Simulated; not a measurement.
**From contact to tunnelling in a linear Zr chain**

Wanted: the passage from contact to tunnelling in a linear Zr chain.

Program: an electronic-structure code. Level of theory: DFT PBE, plane waves, PAW; relaxation of a chain's period, in the first sound run; inputs show where later runs differ. Results are calculated unless marked as measured.

## Step 1: The structure

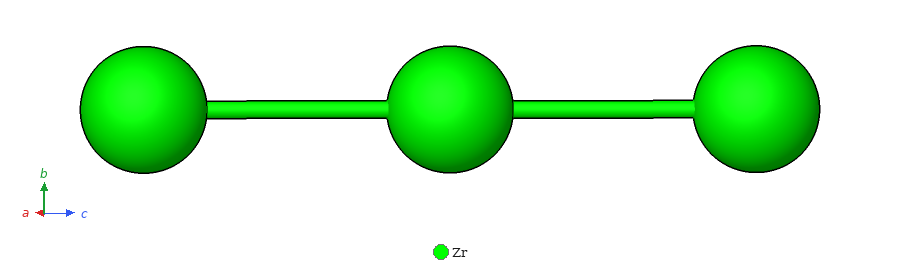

The cell as given, from the side, with the c axis across the page (zirconium green). 1×1×2 cells are drawn. Some periodic images of atoms are drawn too.

The cell holds 1 atom: 1 Zr. Cell: a = 7.500 Å, b = 7.500 Å, c = 3.255 Å, α = 90.0°, β = 90.0°, γ = 90.0°. Vacuum lies along a and b. The structure's axis is c.

## Step 2: Relaxation of atoms and period

Band widths follow the bond lengths, so the chain is relaxed first. The atoms and the third cell vector are free; the box across stays fixed as vacuum. Moments are seeded so that a magnetic state can form if it lies lower. A Fermi-Dirac smearing is set since the result may be a metal. The pressure printed is a third of the stress's trace over the whole box, vacuum included; only the stress along the axis is relaxed.

File input.yaml:

```yaml
crystal:
  lattice:
    - [7.5, 0.0, 0.0]
    - [0.0, 7.5, 0.0]
    - [0.0, 0.0, 3.255]
  atoms:
    - { symbol: Zr, position: [0.5, 0.5, 0.0], spin: 1.0 }
magnetization:
  spin_polarized: true
kpoints:
  mp_grid: { grid: [1, 1, 25] }
scf:
  occupations: { method: fermi_dirac, width: 0.05 }
hamiltonian:
  xc: pbe
relax:
  cell: { fix: [a, b, alpha, beta, gamma] }
  max_steps: 60
```

The run is started by

```sh
> dft run input.yaml --threads 4 --pin off --max-ram 8192MiB --backend cpu --events-out ev --progress --plain --runs-dir out
```

Numbers of over 12 decimals in the logs are rounded to 6 here.

What it wrote:

```text
Engine: dft, x86_64-unknown-linux-gnu
Pseudopotentials: kind: paw
Pseudopotential: Zr, paw, valence charge 12, recommended cutoff 420 eV (normal), Zr.paw
Functional definition: PBE
  parameter kappa = 0.804
  parameter beta = 0.066725
  exchange = pbe_x(kappa = kappa, mu = beta*pi^2/3)
  correlation = pbe_c(beta = beta)
Crystal: 1 atoms, lattice volume = 183.094 Å³
Basis set: ecut = 420 eV, 3587 PW (Γ), exchange–correlation on 108×108×48 points (8 copies of the dense FFT grid, shifted against one another)
Bands: 11, of which v1, the nominal top of the filled ones, is band 6 counted from 1 (5 counted from 0)
Symmetry: 16 space group operations
Space group: P4/mmm (ITA 123), of the structure as read, at distance tolerance 5.7e-5 Å
Magnetic group: BNS 123.339 (UNI 999), of the structure as read, at distance tolerance 5.7e-5 Å
k-points: 13 of 25
Non-local potential: Zr, projectors of the file, l = 0: 3, l = 1: 2, l = 2: 2, l = 3: 2
PAW form: soft (Blöchl's): semilocal exchange-correlation on the pseudo side does not see the compensation charge
PAW one-centre angular grid: Zr, 590 points (default); XC on 64 Gauss nodes
Initial density: superposition of atomic densities (neutral atoms: chi_scale 0, normalization atom)
Starting moments: Σ|m| = 1 μB on 1 of 1 site
Initial wavefunctions: pseudopotential atomic-orbital guess
Functional: x = pbe(κ = 0.804, μ = 0.219515), c = pbe(β = 0.066725)
SCF iter   1: F=—  HF=-4179.310605 eV  |F-HF|=—  |Δ(HF+E_count)|=         —  Δρ=9.31e-3 (↑9.31e-3 ↓9.03e-3)  dr2=1.24e0  dr2_m=3.86e-3  M=1.145 μB ∫|m|=1.145 μB  β_m=0.30  ethr=3.10e-3  ⟨swp⟩=4.5  Hψ=1551  notcnv=0
Mixer restart at iter 1: flushing history
preconditioner: auto → LDOS  [metal: Δε(μ)=0.006 eV  Ē_g=2.246 eV  σ=0.050 eV  W_gap=0.03  n_scr=12 (ndim 8)  ℏωp=5.5 eV  f_vac=0.510  D(μ)=6.09/eV (n_scr^D=42)]
spin=Collinear: LDOS preconditioning applied to the charge; magnetization (m = ρ↑ − ρ↓) channel mixes plain (no charge-response kernel on spin).
SCF iter   2: F=—  HF=-4179.272449 eV  |F-HF|=—  |Δ(HF+E_count)|=   3.82e-2  Δρ=6.19e-3 (↑6.19e-3 ↓6.12e-3)  dr2=5.94e-1  dr2_m=2.60e-3  M=1.190 μB ∫|m|=1.190 μB  β_m=0.58  ethr=3.10e-3  ⟨swp⟩=2.0  Hψ=570  notcnv=0
SCF iter   3: F=—  HF=-4179.201254 eV  |F-HF|=—  |Δ(HF+E_count)|=   7.12e-2  Δρ=3.08e-3 (↑3.08e-3 ↓2.78e-3)  dr2=4.25e-2  dr2_m=3.55e-3  M=1.386 μB ∫|m|=1.386 μB  β_m=0.79  ethr=3.10e-3  ⟨swp⟩=2.0  Hψ=489  notcnv=0
SCF iter   4: F=—  HF=-4179.318629 eV  |F-HF|=—  |Δ(HF+E_count)|=         —  Δρ=4.63e-3 (↑4.63e-3 ↓4.18e-3)  dr2=1.36e-2  dr2_m=2.86e-2  M=1.996 μB ∫|m|=1.996 μB  β_m=0.79  ethr=3.54e-4  ⟨swp⟩=2.7  Hψ=562  notcnv=0
Mixer restart at iter 4: flushing history
SCF iter   5: F=—  HF=-4179.371037 eV  |F-HF|=—  |Δ(HF+E_count)|=   5.24e-2  Δρ=5.83e-3 (↑5.80e-3 ↓5.83e-3)  dr2=2.68e-2  dr2_m=4.98e-2  M=2.582 μB ∫|m|=2.582 μB  β_m=0.34  ethr=1.13e-4  ⟨swp⟩=3.0  Hψ=567  notcnv=0
SCF iter   6: F=-4179.416035 eV  HF=-4179.405253 eV  |F-HF|=1.08e-2  |Δ(HF+E_count)|=   3.42e-2  Δρ=3.22e-3 (↑3.22e-3 ↓3.13e-3)  dr2=1.03e-2  dr2_m=1.49e-2  M=2.801 μB ∫|m|=2.801 μB  β_m=0.77  ethr=1.13e-4  ⟨swp⟩=2.5  Hψ=567  notcnv=0
SCF iter   7: F=-4179.423148 eV  HF=-4179.420175 eV  |F-HF|=2.97e-3  |Δ(HF+E_count)|=   1.49e-2  Δρ=1.26e-3 (↑1.26e-3 ↓9.56e-4)  dr2=2.66e-3  dr2_m=1.58e-3  M=2.863 μB ∫|m|=2.863 μB  β_m=0.89  ethr=8.60e-5  ⟨swp⟩=2.8  Hψ=586  notcnv=0
SCF iter   8: F=-4179.425412 eV  HF=-4179.424574 eV  |F-HF|=8.38e-4  |Δ(HF+E_count)|=   4.40e-3  Δρ=9.84e-4 (↑9.84e-4 ↓8.74e-4)  dr2=8.57e-4  dr2_m=1.20e-3  M=2.893 μB ∫|m|=2.893 μB  β_m=0.94  ethr=2.21e-5  ⟨swp⟩=2.3  Hψ=467  notcnv=0
SCF iter   9: F=-4179.426600 eV  HF=-4179.426514 eV  |F-HF|=8.57e-5  |Δ(HF+E_count)|=   1.94e-3  Δρ=4.82e-4 (↑4.82e-4 ↓3.61e-4)  dr2=2.04e-4  dr2_m=2.42e-4  M=2.923 μB ∫|m|=2.923 μB  β_m=0.97  ethr=7.14e-6  ⟨swp⟩=2.0  Hψ=509  notcnv=0
SCF iter  10: F=-4179.426807 eV  HF=-4179.426763 eV  |F-HF|=4.41e-5  |Δ(HF+E_count)|=   2.49e-4  Δρ=2.13e-4 (↑2.13e-4 ↓1.60e-4)  dr2=6.79e-5  dr2_m=4.89e-5  M=2.938 μB ∫|m|=2.938 μB  β_m=0.90  ethr=1.70e-6  ⟨swp⟩=2.0  Hψ=509  notcnv=0
SCF iter  11: F=-4179.426847 eV  HF=-4179.426841 eV  |F-HF|=6.17e-6  |Δ(HF+E_count)|=   7.84e-5  Δρ=5.92e-5 (↑5.92e-5 ↓4.68e-5)  dr2=5.36e-6  dr2_m=3.88e-6  M=2.935 μB ∫|m|=2.935 μB  β_m=0.95  ethr=5.66e-7  ⟨swp⟩=2.5  Hψ=431  notcnv=0
SCF iter  12: F=-4179.426850 eV  HF=-4179.426850 eV  |F-HF|=2.33e-8  |Δ(HF+E_count)|=   9.20e-6  Δρ=3.49e-5 (↑3.33e-5 ↓3.49e-5)  dr2=1.55e-6  dr2_m=1.53e-6  M=2.933 μB ∫|m|=2.933 μB  β_m=0.98  ethr=4.46e-8  ⟨swp⟩=2.5  Hψ=473  notcnv=0
SCF iter  13: F=-4179.426851 eV  HF=-4179.426851 eV  |F-HF|=5.77e-10  |Δ(HF+E_count)|=   1.05e-6  Δρ=7.11e-6 (↑5.57e-6 ↓7.11e-6)  dr2=3.98e-8  dr2_m=5.55e-8  M=2.933 μB ∫|m|=2.933 μB  β_m=0.99  ethr=1.29e-8  ⟨swp⟩=2.3  Hψ=433  notcnv=0
SCF iter  14: F=-4179.426851 eV  HF=-4179.426851 eV  |F-HF|=2.63e-9  |Δ(HF+E_count)|=   3.40e-8  Δρ=1.33e-6 (↑6.93e-7 ↓1.33e-6)  dr2=2.45e-9  dr2_m=1.29e-9  M=2.933 μB ∫|m|=2.933 μB  β_m=0.99  ethr=3.32e-10  ⟨swp⟩=2.0  Hψ=461  notcnv=0
SCF iter  15: F=-4179.426851 eV  HF=-4179.426851 eV  |F-HF|=4.55e-10  |Δ(HF+E_count)|=   4.77e-9  Δρ=2.53e-7 (↑2.53e-7 ↓1.93e-7)  dr2=9.24e-11  dr2_m=5.95e-11  M=2.933 μB ∫|m|=2.933 μB  ethr=2.04e-11  ⟨swp⟩=1.7  Hψ=895  notcnv=0
at 1 of the mixer's solves, the last at iteration 5, it left a direction of its history that read negative out of its fit and stepped the other way along it
SCF 1 converged in 15 iterations: F = -4179.426851 eV  dr2 = 9.24e-11
  greatest PAW one-centre occupation: 0.998 electrons in one spin orbital (limit 2), on the Zr atom at site 0 (counted from 0), in its partial waves of l = 0
relax step   1: F+E_penalty+E_count = -4179.42685138 eV  Δ(F+E_penalty+E_count) = +0.000e0 eV  max|allowed force component| = 0.000e0 eV/Å  Δτ_max = 0.0000 Å  P = -1.193 GPa  Ω = 183.094 Å³  fix = [a, b, alpha, beta, gamma]  reactions: a -0.333, b -0.333 GPa  (15 SCF iters, dr2 threshold 1.00e-7 eV, accepted)
Crystal: 1 atoms, lattice volume = 174.396 Å³
Basis set: ecut = 420 eV, 3427 PW (Γ), exchange–correlation on 108×108×48 points (8 copies of the dense FFT grid, shifted against one another)
Initial density: handed on by an earlier stage of this run
Starting moments: Σ|m| = 1 μB on 1 of 1 site; this step starts from the density that it was given
Initial wavefunctions: those handed on with the density
iter 1 solved again at ethr=1.31e-4 eV; its pass at ethr=3.10e-3 eV (dr2=1.57e-2 eV) is discarded
[...]
iter 13 did not close the SCF: its close was put off for a magnetic moment that had not settled (scf_convergence_deferred on its scf_iter line)
SCF iter  13: F=-4179.784827 eV  HF=-4179.784827 eV  |F-HF|=4.27e-10  |Δ(HF+E_count)|=   2.82e-8  Δρ=6.38e-7 (↑6.38e-7 ↓5.20e-7)  dr2=7.30e-10  dr2_m=3.19e-10  M=0.694 μB ∫|m|=0.694 μB  β_m=0.91  ethr=1.44e-10  ⟨swp⟩=1.7  Hψ=880  notcnv=0
SCF iter  14: F=-4179.784827 eV  HF=-4179.784827 eV  |F-HF|=1.99e-10  |Δ(HF+E_count)|=   1.01e-9  Δρ=1.99e-7 (↑1.99e-7 ↓1.34e-7)  dr2=4.79e-11  dr2_m=2.73e-11  M=0.694 μB ∫|m|=0.694 μB  ethr=6.08e-12  ⟨swp⟩=1.0  Hψ=885  notcnv=0
SCF 3 converged in 14 iterations: F = -4179.784827 eV  dr2 = 4.79e-11
  greatest PAW one-centre occupation: 0.997 electrons in one spin orbital (limit 2), on the Zr atom at site 0 (counted from 0), in its partial waves of l = 0
relax step   3: F+E_penalty+E_count = -4179.78482699 eV  Δ(F+E_penalty+E_count) = -2.154e-1 eV  max|allowed force component| = 0.000e0 eV/Å  Δτ_max = 0.0000 Å  P = -1.808 GPa  Ω = 165.470 Å³  energy of the carried Pulay correction = +2.492e-4 eV  fix = [a, b, alpha, beta, gamma]  reactions: a -0.457, b -0.457 GPa  (14 SCF iters, dr2 threshold 1.00e-7 eV, accepted)
[...]
relax step   4: F+E_penalty+E_count = -4180.01221726 eV  Δ(F+E_penalty+E_count) = -2.274e-1 eV  max|allowed force component| = 0.000e0 eV/Å  Δτ_max = 0.0000 Å  P = -1.495 GPa  Ω = 156.544 Å³  energy of the carried Pulay correction = +3.849e-4 eV  fix = [a, b, alpha, beta, gamma]  reactions: a -0.478, b -0.478 GPa  (9 SCF iters, dr2 threshold 1.00e-7 eV, accepted)
[...]
relax step   5: F+E_penalty+E_count = -4180.16132488 eV  Δ(F+E_penalty+E_count) = -1.491e-1 eV  max|allowed force component| = 0.000e0 eV/Å  Δτ_max = 0.0000 Å  P = -0.855 GPa  Ω = 147.618 Å³  energy of the carried Pulay correction = +5.276e-4 eV  fix = [a, b, alpha, beta, gamma]  reactions: a -0.489, b -0.489 GPa  (10 SCF iters, dr2 threshold 1.00e-7 eV, accepted)
[...]
relax step   6: F+E_penalty+E_count = -4180.17805457 eV  Δ(F+E_penalty+E_count) = -1.673e-2 eV  max|allowed force component| = 0.000e0 eV/Å  Δτ_max = 0.0000 Å  P = +0.001 GPa  Ω = 140.329 Å³  energy of the carried Pulay correction = +6.498e-4 eV  fix = [a, b, alpha, beta, gamma]  reactions: a -0.493, b -0.493 GPa  (10 SCF iters, dr2 threshold 1.00e-7 eV, accepted)
[...]
relax step   7: F+E_penalty+E_count = -4180.18568050 eV  Δ(F+E_penalty+E_count) = -7.626e-3 eV  max|allowed force component| = 0.000e0 eV/Å  Δτ_max = 0.0000 Å  P = -0.321 GPa  Ω = 142.792 Å³  energy of the carried Pulay correction = +6.079e-4 eV  fix = [a, b, alpha, beta, gamma]  reactions: a -0.494, b -0.494 GPa  (10 SCF iters, dr2 threshold 1.00e-7 eV, accepted)
Basis set: ecut = 420 eV, 2809 PW (Γ), exchange–correlation on 108×108×36 points (8 copies of the dense FFT grid, shifted against one another)
Initial wavefunctions: pseudopotential atomic-orbital guess (no wavefunctions were taken with the density)
iter 1 solved again at ethr=1.11e-7 eV; its pass at ethr=3.10e-3 eV (dr2=1.33e-5 eV) is discarded
SCF iter   1: F=—  HF=-4180.185421 eV  |F-HF|=—  |Δ(HF+E_count)|=         —  Δρ=2.66e-5 (↑2.66e-5 ↓2.31e-5)  dr2=3.14e-7  dr2_m=2.66e-8  M=0.545 μB ∫|m|=0.545 μB  β_m=0.65  ethr=1.11e-7  ⟨swp⟩=3.5  Hψ=2549  notcnv=0
preconditioner: auto → LDOS  [metal: Δε(μ)=0.057 eV  Ē_g=3.253 eV  σ=0.050 eV  W_gap=0.28  n_scr=8 (ndim 8)  ℏωp=6.2 eV  f_vac=0.535  D(μ)=2.67/eV (n_scr^D=12)]
spin=Collinear: LDOS preconditioning applied to the charge; magnetization (m = ρ↑ − ρ↓) channel mixes plain (no charge-response kernel on spin).
SCF iter   2: F=—  HF=-4180.185422 eV  |F-HF|=—  |Δ(HF+E_count)|=   1.33e-6  Δρ=9.28e-6 (↑9.28e-6 ↓8.04e-6)  dr2=3.72e-8  dr2_m=4.13e-9  M=0.545 μB ∫|m|=0.545 μB  β_m=0.63  ethr=2.61e-9  ⟨swp⟩=2.3  Hψ=440  notcnv=0
SCF iter   3: F=—  HF=-4180.185422 eV  |F-HF|=—  |Δ(HF+E_count)|=   1.40e-7  Δρ=8.24e-7 (↑8.24e-7 ↓8.12e-7)  dr2=9.74e-10  dr2_m=2.65e-10  M=0.545 μB ∫|m|=0.545 μB  β_m=0.71  ethr=3.10e-10  ⟨swp⟩=2.5  Hψ=435  notcnv=0
SCF iter   4: F=—  HF=-4180.185422 eV  |F-HF|=—  |Δ(HF+E_count)|=   1.16e-9  Δρ=2.61e-7 (↑2.61e-7 ↓2.29e-7)  dr2=1.44e-10  dr2_m=5.19e-11  M=0.545 μB ∫|m|=0.545 μB  β_m=0.86  ethr=8.11e-12  ⟨swp⟩=2.7  Hψ=437  notcnv=0
SCF iter   5: F=—  HF=-4180.185422 eV  |F-HF|=—  |Δ(HF+E_count)|=  2.06e-10  Δρ=1.39e-7 (↑1.39e-7 ↓5.53e-8)  dr2=2.15e-11  dr2_m=7.72e-12  M=0.545 μB ∫|m|=0.545 μB  β_m=0.93  ethr=1.20e-12  ⟨swp⟩=2.0  Hψ=414  notcnv=0
SCF iter   6: F=-4180.185422 eV  HF=-4180.185422 eV  |F-HF|=7.28e-12  |Δ(HF+E_count)|=  5.37e-11  Δρ=6.72e-8 (↑6.72e-8 ↓1.74e-8)  dr2=5.33e-12  dr2_m=1.75e-12  M=0.545 μB ∫|m|=0.545 μB  ethr=1.00e-12  ⟨swp⟩=4.1  Hψ=1226  notcnv=0
SCF 8 converged in 6 iterations: F = -4180.185422 eV  dr2 = 5.33e-12
relax step   8: F+E_penalty+E_count = -4180.18542219 eV  Δ(F+E_penalty+E_count) = +2.583e-4 eV  max|allowed force component| = 0.000e0 eV/Å  Δτ_max = 0.0000 Å  P = -0.322 GPa  Ω = 142.792 Å³  fix = [a, b, alpha, beta, gamma]  reactions: a -0.495, b -0.495 GPa  stress off target by 2.42e-2 GPa on what of the cell is left free  SCF on the basis re-selected at this cell (its energy is not comparable with the rows above)  (6 SCF iters)
basis re-selected at this cell: Δ(F+E_penalty+E_count) = +2.583e-4 eV, ΔP = -0.001 GPa vs the last step (what re-selecting the basis moved, of the pressure what is left beyond the Pulay correction that the steps carried, after the strain that the cell walked since its last selection, with what the two solves' SCF thresholds leave and, on support functions, any second-order correction that the steps lacked; it is no measure of the basis error at this ecutwfc). The dense FFT grid was sized anew with the basis: this SCF ran on 54×54×18 points, the steps before it on 54×54×24, so part of this shift can come from that change (see relax.cell in the input reference). [rest of the remark cut]
SCF converged after 6 iterations
Magnetization: 0.5451 μB (6.2726 up, 5.7274 down)
Absolute magnetization: 0.5452 μB (∫|ρ↑−ρ↓|, with the PAW one-centre terms)
Spin contamination: 0.0008 ħ² per cell (⟨S²⟩ above its minimum at these occupations)
Per-site moments (μB) at R_I (Å): [(0.236283, 1.047145)]
Free energy (F): -4180.185422 eV
Harris-Foulkes:  -4180.185422 eV  (|F-HF|=7.28e-12)
Internal energy: -4180.163360 eV  (E = F + TS)
E sigma→0 (E₀):  -4180.174391 eV
Entropy (-TS):   -0.022062 eV (-22.062 meV/atom)
Fermi energy:    -0.605294 eV
--- Per-component energies (eV) ---
  E_band       = -272.464864
  E_kinetic    = 332.224575
  E_local      = -1984.688599  (includes V_loc(G=0)·N_el)
  E_nonlocal   = 84.068562
  E_hartree    = 782.249244
  E_xc         = -158.550158
  E_vxc        = -186.774357  (∫ρ·V_xc dr)
  E_paw        = -2955.173924  (= ΣΔE_a)
  E_vpaw       = -81.793503  (= ΣTr[D̂ρ^β])
  E_aug_tail   = 0.000027  (compensation charges beyond the density's cutoff)
  E_ewald      = -280.293086
  E_smearing   = -0.022062  (= −TS)
  E_closure    = -0.000000  (closes the sum)
  Σ components = -4180.185422   (vs F -4180.185422, Δ=0.00e0)
--- Forces (eV/Å), atoms counted from 1 ---
  atom   1  Zr     0.00000000     0.00000000     0.00000000
  max |Σ_I F_I| component: 5.05e-29 eV/Å
--- Stress (GPa, compression-positive) ---
       -0.494569       0.000000       0.000000
        0.000000      -0.494569       0.000000
        0.000000       0.000000       0.024181
  P = ⅓ Tr σ = -0.3217 GPa (-3.217 kbar)
--- Relaxed structure (7 steps of the walk, 7 accepted, 1 SCFs on fresh bases) ---
  F+E_penalty+E_count = -4180.18542219 eV   max|allowed force component| = 0.000e0 eV/Å   (the final SCF, on the basis selected at the relaxed cell)
  cell:  # Å, volume = 142.7924 Å³
    - [7.5, 0.0, 0.0]
    - [0.0, 7.5, 0.0]
    - [0.0, 0.0, 2.538532]
  atoms:
    - { symbol: Zr, position: [0.5, 0.5, 0.0] }
```

It took 9.2 s on 4 threads of AMD EPYC 7R43, shared host; peak memory 0.49 GiB.

Relaxation path:

```tsv
step	energy less that of the first step (eV)	largest force component (eV/Å)	pressure (GPa)	volume (Å³)
1	0.0000	0.0000	-1.19	183.09
2	-0.1426	0.0000	-0.97	174.40
3	-0.3580	0.0000	-1.81	165.47
4	-0.5854	0.0000	-1.50	156.54
5	-0.7345	0.0000	-0.85	147.62
6	-0.7512	0.0000	0.00	140.33
7	-0.7588	0.0000	-0.32	142.79
8*	-0.7586	0.0000	-0.32	142.79
```

Relaxation steps marked * repeat the geometry before them on a plane-wave basis chosen anew for their cell, so energy and pressure can jump there.

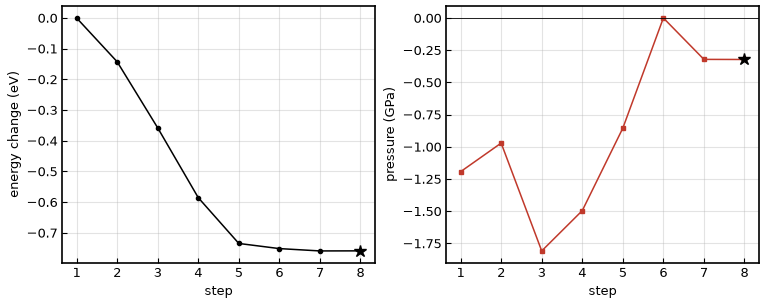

Energy and pressure along the relaxation. Stars mark steps on a basis chosen anew.

```tsv
cell as run	before	after	change
c (Å)	3.255	2.539	-22.0 %
```

Final coordinates:

```
Zr
1.0
     7.50000    0.00000    0.00000
     0.00000    7.50000    0.00000
     0.00000    0.00000    2.53853
Zr
1
Direct
  0.50000 0.50000 0.00000
```

This step gave:

* energy at zero smearing: -4180.1744 eV
* total moment: 0.5451 μB
* absolute moment: 0.5452 μB
* cell length along the wire: 2.539 Å

Site moment by atom:

```tsv
atom	site moment (μB)
Zr1	0.236
```

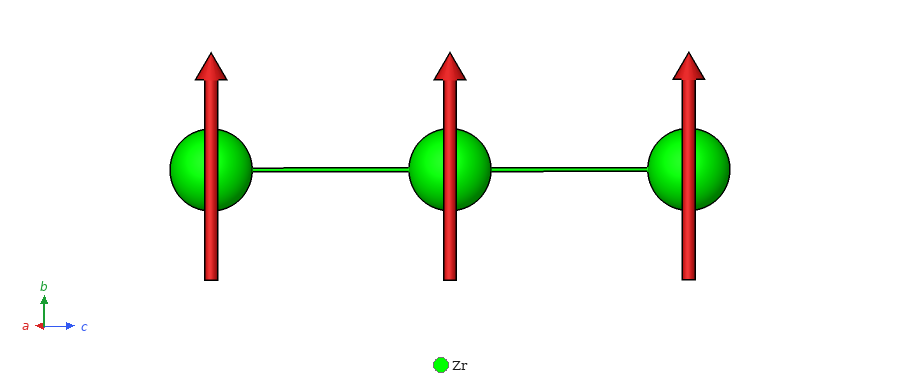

Site moment as arrows, the longest 0.236 μB. Up and down stand for the sign. Arrows give size and sign along the axis of quantisation, drawn up and down the page. 1×1×2 cells are drawn. Some periodic images of atoms are drawn too.

The cell's length comes to 2.539 Å with an absolute moment of 0.55 μB a cell. That is -22 % against the start, more than a small adjustment.

(Part 1 of 4 ends here.)

[Logs are printed without paths, hosts, clocks, repeated set-up lines and the standing remarks that a program may print on its own settings, such as how far it seeks lower states.]

[Hosts, paths, dates, database ids (printed as entryN), source tags and the programs' standing remarks are cut or masked in the printed files.]
